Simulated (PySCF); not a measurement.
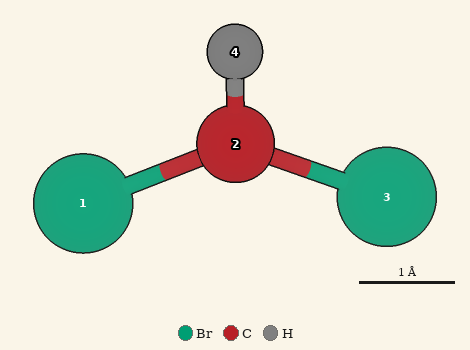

Fig. 1: The input geometry (ball-and-stick view, seen at an oblique angle; atoms are numbered from 1 in the order of the input).

# CHBr2: GW calculation

System: CHBr2, multiplicity 2, SMILES Br[CH]Br.
Method: G0W0 (TPSSh)/6-31G*, UKS (PySCF 2.14.0).

The geometry comes from this level: PBE0-D4/def2-TZVP.

### The input (input.py)
```python
from pyscf import gto, dft
from pyscf.gw.ugw_ac import UGWAC

mol = gto.M(
    atom=[
    ('Br', (-1.599500, 0.049200, -0.696700)),
    ('C', (0.060100, 0.188200, 0.102300)),
    ('Br', (0.905000, -1.305100, 0.786800)),
    ('H', (0.689800, 1.007400, -0.212900)),
],
    basis='6-31g*',
    max_memory=1860,
    spin=1,
    verbose=3,
)

mf = dft.UKS(mol, xc='tpssh')
mf.conv_tol = 1e-10
mf.grids.level = 6
mf.kernel()
if not mf.converged:
    mf = mf.newton().run(mf.mo_coeff, mf.mo_occ)

e_tot = mf.e_tot
print('E = %.10f Eh' % e_tot)

nocc = mol.nelec[0]
orbs = list(range(max(0, nocc - 2), min(mol.nao, nocc + 2)))
mygw = UGWAC(mf)
mygw.orbs = orbs
mygw.kernel()
for s in range(2):
    print('spin', s)
    for p in orbs:
        print('%4d %12.4f %12.4f' % (p + 1, mf.mo_energy[s][p] * 27.211386, mygw.mo_energy[s][p] * 27.211386))
```

Hardware: 1 thread of Arm Neoverse V1, 24 GiB of memory available, shared host.

Command:
```bash
OMP_NUM_THREADS=1 python input.py
```

### Output
```
WARN: HOMO -0.172161735753384 >= LUMO -0.172161735753387

converged SCF energy = -5186.17017580762  <S^2> = 0.75485877  2S+1 = 2.0048529
E = -5186.1701758076 Eh

WARN: GW QP energies may not be sorted from min to max

spin 0
  38      -7.8304     -10.0169
  39      -5.5635      -7.5748
  40      -1.3422       1.9594
  41       0.7141       3.8492
spin 1
  38      -7.7869      -9.9587
  39      -2.5140       0.2099
  40      -0.8541       2.5919
  41       1.1021       4.0373
```

### Results in brief

| quantity | value |
| --- | --- |
| outcome | converged |
| total energy | −5186.170176 hartree |
| basis functions | 80 |
| ⟨S²⟩ | 0.755 |
| dipole moment | 0.87 D |
| wall time | 74 s |
| peak memory | 0.5 GiB |
